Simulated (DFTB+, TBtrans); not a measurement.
# CO in line between two Ag chains: one junction, five ways to compute it

The conductance of CO in line between two Ag chains at zero bias, for electrons of each energy, on one geometry, by PBE and DZP basis (SIESTA); PBE and SZP basis (SIESTA); DFTB with the mio parameters (DFTB+); GFN1-xTB (DFTB+); GFN2-xTB (DFTB+). SZ, SZP and DZP are atomic-orbital bases of growing size. Both spins are treated alike.

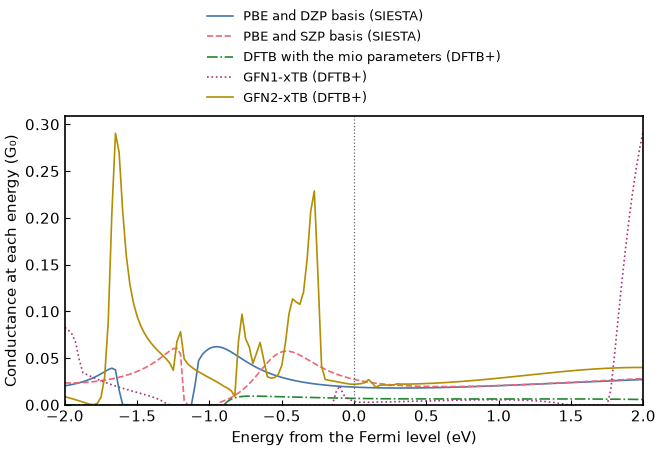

| run | conductance at the Fermi level (G₀ = 2e²/h) |
| --- | --- |
| PBE and DZP basis (SIESTA) | 0.0190 |
| PBE and SZP basis (SIESTA) | 0.0273 |
| DFTB with the mio parameters (DFTB+) | 0.00691 |
| GFN1-xTB (DFTB+) | 0.00367 |
| GFN2-xTB (DFTB+) | 0.0220 |

At the Fermi level the largest conductance, 0.0273 G₀ (PBE and SZP basis (SIESTA)), is 7.4 times the smallest, 0.00367 G₀ (GFN1-xTB (DFTB+)). The largest difference from the first one anywhere in the window is 0.27 G₀. Peaks and dips narrower than the step between energies can be missed or misdrawn.

Measured cost of this study's runs, whether or not they are used above (Ag10CO, 12 atoms, k-mesh 1×1×2, transverse mesh 1×1), on shared hosts:

| program | run | level | basis | hardware | wall time |
| --- | --- | --- | --- | --- | --- |
| TBtrans | transmission | PBE | DZP | 2 MPI ranks of Intel Xeon Platinum 8259CL at 2.50GHz (Skylake/Cascade Lake) | 2.7 s |
| TBtrans | transmission | PBE | SZP | 2 MPI ranks of Intel Xeon Platinum 8259CL at 2.50GHz (Skylake/Cascade Lake) | 1.6 s |
| DFTB+ | – | – | – | 2 threads of Intel Xeon Platinum 8259CL at 2.50GHz (Skylake/Cascade Lake) | 3.2 s |
| DFTB+ | whole script | GFN1-xTB | – | 2 threads of Intel Xeon Platinum 8259CL at 2.50GHz (Skylake/Cascade Lake) | 0.86 s |
| DFTB+ | whole script | GFN2-xTB | – | 2 threads of Intel Xeon Platinum 8259CL at 2.50GHz (Skylake/Cascade Lake) | 1.1 s |

Each time is that of one step. Some steps read the files of earlier runs, which need not all be listed here.
